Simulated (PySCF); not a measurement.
**C4H7B (SMILES BCC1C=C1) at MP2/def2-SVPD**

Aim: the vertical ionisation energy of C4H7B at MP2/def2-SVPD, from 2 runs. Input form: a Python script.

The results are computed with PySCF 2.14.0.

**1. The molecule**

The species is C4H7B (12 atoms), meant as a singlet with charge 0. As SMILES, `BCC1C=C1`. Geometry: relaxed at GFN2-xTB. This is one conformer, not always the lowest.

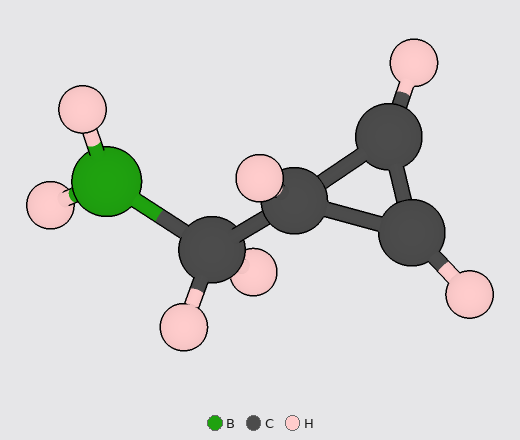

Viewed from a chosen angle; boron green, carbon dark grey, hydrogen pink.

**2. A single-point energy at MP2/def2-SVPD**

Input file job.py:

```python
from pyscf import gto, mp

molecule = gto.Mole()
molecule.atom = '''
B   -1.077700  -0.841250   1.465590
C    0.024600  -0.805360   0.349970
C    0.507380   0.568120  -0.088510
C   -0.089650   1.236690  -1.290270
C    1.116440   0.775580  -1.444520
H   -1.307150   0.104000   2.114320
H   -1.653480  -1.838170   1.671180
H   -0.273440  -1.376030  -0.534810
H    0.881930  -1.356450   0.761250
H    0.847340   1.189330   0.738120
H   -0.945300   1.727510  -1.684250
H    1.969040   0.616030  -2.058070
'''
molecule.max_memory = 1860
molecule.charge = 0
molecule.verbose = 3
molecule.basis = 'def2-svpd'
molecule.build()

myscf = molecule.RHF()
myscf.conv_tol = 1e-10
myscf.kernel()
if not myscf.converged:
    myscf = myscf.newton().run(myscf.mo_coeff, myscf.mo_occ)

pt = mp.MP2(myscf, frozen=5).run()
e_tot = pt.e_tot
print('Final energy', e_tot)
```

On the command line:

```sh
OMP_NUM_THREADS=1 python job.py
```

Standard output:

```text
converged SCF energy = -179.980394260718
E(RMP2) = -180.62530005248  E_corr = -0.644905791761795
E(SCS-RMP2) = -180.623947558469  E_corr = -0.643553297750847
Final energy -180.62530005248018
```

Run time: 14 s. Hardware: 1 thread of Intel Xeon Platinum 8259CL at 2.50GHz (Skylake/Cascade Lake), shared host; peak memory 0.87 GiB.

**3. The doublet cation at the same level**

Input file input.py:

```python
from pyscf import gto, scf, mp

mol = gto.Mole()
mol.atom = '''
B     -1.077700    -0.841250     1.465590
C      0.024600    -0.805360     0.349970
C      0.507380     0.568120    -0.088510
C     -0.089650     1.236690    -1.290270
C      1.116440     0.775580    -1.444520
H     -1.307150     0.104000     2.114320
H     -1.653480    -1.838170     1.671180
H     -0.273440    -1.376030    -0.534810
H      0.881930    -1.356450     0.761250
H      0.847340     1.189330     0.738120
H     -0.945300     1.727510    -1.684250
H      1.969040     0.616030    -2.058070
'''
mol.charge = 1
mol.verbose = 4
mol.max_memory = 1860
mol.basis = 'def2-svpd'
mol.spin = 1
mol.build()

calc0 = scf.UHF(mol)
calc0.conv_tol = 1e-10
calc0.kernel()
if not calc0.converged:
    calc0 = calc0.newton().run(calc0.mo_coeff, calc0.mo_occ)

pt = mp.MP2(calc0, frozen=5).run()
energy = pt.e_tot
print('E(%s) = %.9f' % ('MP2', energy))
```

On the command line:

```sh
OMP_NUM_THREADS=1 python input.py
```

Standard output:

```text
PySCF version 2.14.0

[... 128 lines left out ...]
converged SCF energy = -179.675561401887  <S^2> = 0.75970889  2S+1 = 2.0096854
[... 1 line left out ...]
******** <class 'pyscf.mp.ump2.UMP2'> ********
nocc = (np.int64(13), np.int64(12)), nmo = (151, 151)
frozen orbitals 5
E(UMP2) = -180.265386329438  E_corr = -0.589824927550699
E(SCS-UMP2) = -180.265984599157  E_corr = -0.590423197270163
E_corr(same-spin) = -0.135423133604626
E_corr(oppo-spin) = -0.454401793946073
E(MP2) = -180.265386329
```

Wall time 56 s (1 thread of Intel Xeon Platinum 8259CL at 2.50GHz (Skylake/Cascade Lake), shared host); peak memory 1.3 GiB.

**4. Results**

At MP2/def2-SVPD, 5 core orbitals frozen:

```
                                                                  quantity          value
                                               singlet C4H7B: total energy  -180.62530 Eh
                       singlet C4H7B: dipole moment (Hartree–Fock density)         0.71 D
                        singlet C4H7B: HOMO energy (Hartree–Fock orbitals)       -9.64 eV
                        singlet C4H7B: LUMO energy (Hartree–Fock orbitals)        2.20 eV
                      singlet C4H7B: HOMO–LUMO gap (Hartree–Fock orbitals)       11.84 eV
                singlet C4H7B: correlation energy (5 core orbitals frozen)     -644.9 mEh
                                              doublet cation: total energy  -180.26539 Eh
doublet cation: HOMO energy (Hartree–Fock orbitals) (highest over α and β)      -17.00 eV
 doublet cation: LUMO energy (Hartree–Fock orbitals) (lowest over α and β)       -7.02 eV
               doublet cation: correlation energy (5 core orbitals frozen)     -589.8 mEh
                         doublet cation: ⟨S²⟩ of the reference determinant          0.760
                        vertical ionisation energy (to the doublet cation)       9.794 eV
```

The vertical ionisation energy comes to 9.79 eV (226 kcal/mol). Mulliken charges (singlet C4H7B) of the mean-field density run from -0.27 on H11 to +0.22 on C4; in a basis this large or diffuse they mean little. Mulliken charges (doublet cation) of the mean-field density run from -0.12 on H11 to +0.42 on C4; in a basis this large or diffuse they mean little.
